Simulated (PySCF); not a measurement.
**Spin–spin coupling calculation, with input and output: C3H6O2**

The run: spin–spin coupling calculation of C3H6O2 (methoxyacetaldehyde), SMILES COCC=O. Method and program: B3LYP/pcJ-1 indirect spin-spin coupling, non-relativistic, gas phase (PySCF 2.14.0).

The geometry comes from this level: GFN2-xTB, NEB image 8 of 0 to 8. It belongs to a series of runs on one base structure; here: NEB image 8 of 0 to 8. Figures and captions count atoms from 1; the log counts them from 0 in places.

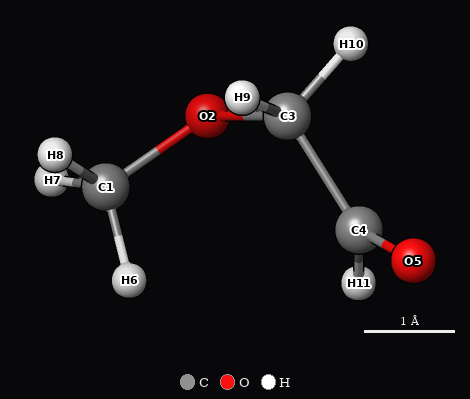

Figure 1. The structure as given in the input (ball-and-stick view, seen at a tilt; atoms are numbered from 1 in the order of the input).

### Input
```
{"job": {"kind": "j", "xc": "B3LYP", "basis": "pcJ-1"}, "charge": 0, "multiplicity": 1}
C     -1.535200     0.046900     0.156800
O     -0.477200     0.816300     0.680400
C      0.729800     0.107700     0.783600
C      1.420800    -0.099200    -0.544500
O      2.295600    -0.890600    -0.748800
H     -1.314100    -0.314800    -0.853100
H     -2.403600     0.701000     0.125900
H     -1.750300    -0.815100     0.799900
H      0.593300    -0.859500     1.290600
H      1.393600     0.724400     1.401600
H      1.052800     0.585600    -1.333500
```

The first line tells a small driver script what to run in PySCF; the rest is the geometry in Å.

Hardware: 1 CPU thread, shared host.

Run as:
```bash
OMP_NUM_THREADS=1 python <driver script> task.json out
```

### The program's output
```
coarse grid: 9152 points
cycle   1  E = -268.1306412344  dE =  6.274e-01  |g| = 9.436e-01  |ddm| = 2.554e+00
cycle   2  E = -267.5722610259  dE =  5.584e-01  |g| = 1.954e+00  |ddm| = 2.278e+00
cycle   3  E = -268.2847226705  dE = -7.125e-01  |g| = 2.060e-01  |ddm| = 1.747e+00
cycle   4  E = -268.2907998520  dE = -6.077e-03  |g| = 1.232e-01  |ddm| = 2.380e-01
cycle   5  E = -268.2932809256  dE = -2.481e-03  |g| = 2.311e-02  |ddm| = 8.821e-02
cycle   6  E = -268.2933842949  dE = -1.034e-04  |g| = 6.064e-03  |ddm| = 1.765e-02
cycle   7  E = -268.2933911693  dE = -6.874e-06  |g| = 1.192e-03  |ddm| = 4.537e-03
final grid: 88272 points
cycle   8  E = -268.3540026026  dE = -1.253e-04  |g| = 8.646e-03  |ddm| = 1.336e-02
cycle   9  E = -268.3539731931  dE =  2.941e-05  |g| = 1.522e-02  |ddm| = 1.302e-02
cycle  10  E = -268.3540145649  dE = -4.137e-05  |g| = 2.435e-03  |ddm| = 9.679e-03
cycle  11  E = -268.3540155948  dE = -1.030e-06  |g| = 6.594e-04  |ddm| = 1.794e-03
cycle  12  E = -268.3540156570  dE = -6.218e-08  |g| = 2.715e-04  |ddm| = 4.900e-04
cycle  13  E = -268.3540156707  dE = -1.373e-08  |g| = 1.788e-05  |ddm| = 2.197e-04
cycle  14  E = -268.3540156707  dE = -5.713e-11  |g| = 6.646e-06  |ddm| = 2.254e-05
```

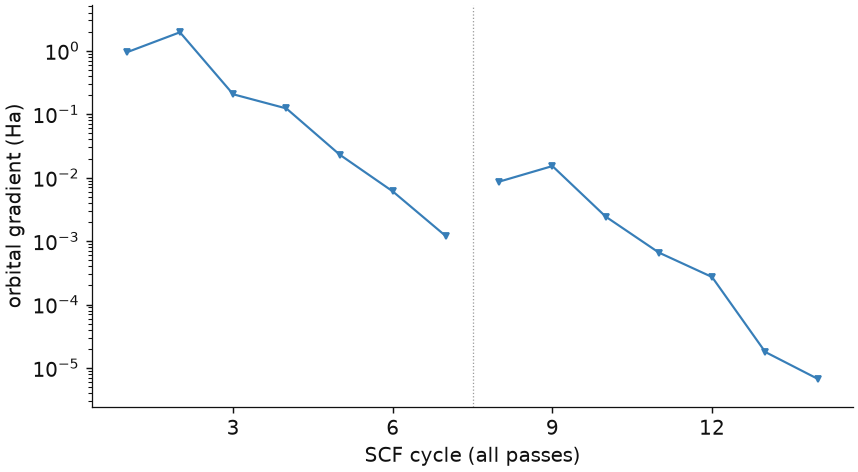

Figure 2. Convergence of the self-consistent field: orbital gradient against the SCF cycle. The dotted line marks the change from a coarse to the final integration grid. The first 7 cycles use a coarse grid, the final grid takes over at cycle 8, and the field converges after 14 cycles in all.

```
converged SCF energy = -268.3540156707

Indirect spin-spin couplings (Hz)
  i      j    bonds     total        FC       PSO       DSO        SD
  0 C    1 O    1     23.703    24.463    -0.657    -0.103         -
  0 C    2 C    2     -2.241    -1.929    -0.272    -0.040         -
  0 C    3 C    3      0.660     0.657    -0.013     0.016         -
  0 C    5 H    1    143.048   141.990     0.277     0.781         -
  0 C    6 H    1    150.773   149.860     0.203     0.710         -
  0 C    7 H    1    143.747   142.746     0.244     0.757         -
  0 C    8 H    3      5.419     5.395     0.017     0.007         -
  0 C    9 H    3     12.146    12.206     0.578    -0.639         -
  0 C   10 H    4      0.368     0.363    -0.036     0.041         -
  1 O    2 C    1     23.729    23.873    -0.020    -0.123         -
  1 O    3 C    2     -2.290    -2.624     0.348    -0.014         -
  1 O    5 H    2     -2.819    -2.212    -0.768     0.161         -
  1 O    6 H    2    -13.716   -13.005    -0.799     0.088         -
  1 O    7 H    2     -3.100    -2.474    -0.789     0.164         -
  1 O    8 H    2     -2.136    -1.542    -0.742     0.148         -
  1 O    9 H    2    -12.289   -11.690    -0.655     0.056         -
  1 O   10 H    3     -1.506    -1.553     0.121    -0.075         -
  2 C    3 C    1     45.554    47.351    -2.071     0.274         -
  2 C    4 O    2     -0.418    -2.537     2.084     0.036         -
  2 C    5 H    3      1.569     1.650    -0.045    -0.035         -
  2 C    6 H    3     12.681    12.747     0.554    -0.620         -
  2 C    7 H    3      3.059     3.067     0.019    -0.027         -
  2 C    8 H    1    147.704   146.669    -0.010     1.045         -
  2 C    9 H    1    145.387   144.275     0.113     1.000         -
  2 C   10 H    2     23.472    23.717    -0.132    -0.113         -
  3 C    4 O    1     34.134    12.410    21.767    -0.043         -
  3 C    6 H    4     -0.296    -0.256     0.221    -0.262         -
  3 C    7 H    4      0.435     0.433     0.102    -0.100         -
  3 C    8 H    2     -1.198    -1.038    -0.130    -0.029         -
  3 C    9 H    2     -4.924    -4.989     0.032     0.033         -
  3 C   10 H    1    173.648   173.905    -1.333     1.077         -
  4 O    8 H    3     -1.114    -1.481     0.301     0.066         -
  4 O    9 H    3     -1.958    -2.086    -0.033     0.161         -
  4 O   10 H    2     -3.610    -7.241     3.214     0.417         -
  5 H    6 H    2    -11.840   -11.816     2.591    -2.615         -
  5 H    7 H    2     -8.694    -8.713     2.429    -2.410         -
  5 H    8 H    4      1.354     1.458     0.331    -0.435         -
  5 H    9 H    4     -1.172    -1.027     1.986    -2.131         -
  6 H    7 H    2    -12.218   -12.183     2.631    -2.665         -
  6 H    8 H    4     -0.373    -0.223     1.768    -1.918         -
  6 H    9 H    4      1.057     1.162     1.984    -2.089         -
  7 H    8 H    4      0.654     0.592    -1.531     1.593         -
  7 H    9 H    4     -0.443    -0.303     1.564    -1.704         -
  8 H    9 H    2    -19.897   -19.980     2.051    -1.968         -
  8 H   10 H    3      4.477     4.584     2.427    -2.533         -
  9 H   10 H    3      0.179     0.224     1.438    -1.484         -
```

### Summary

| quantity | value |
| --- | --- |
| outcome | converged |
| total energy | −268.354016 hartree |
| HOMO | −7.08 eV |
| LUMO | −1.22 eV |
| dipole moment | 2.07 D |
| wall time | 23 s |
| peak memory | 0.8 GiB |

Hardware used: one thread of Arm Neoverse N1. The machine was shared with other jobs.
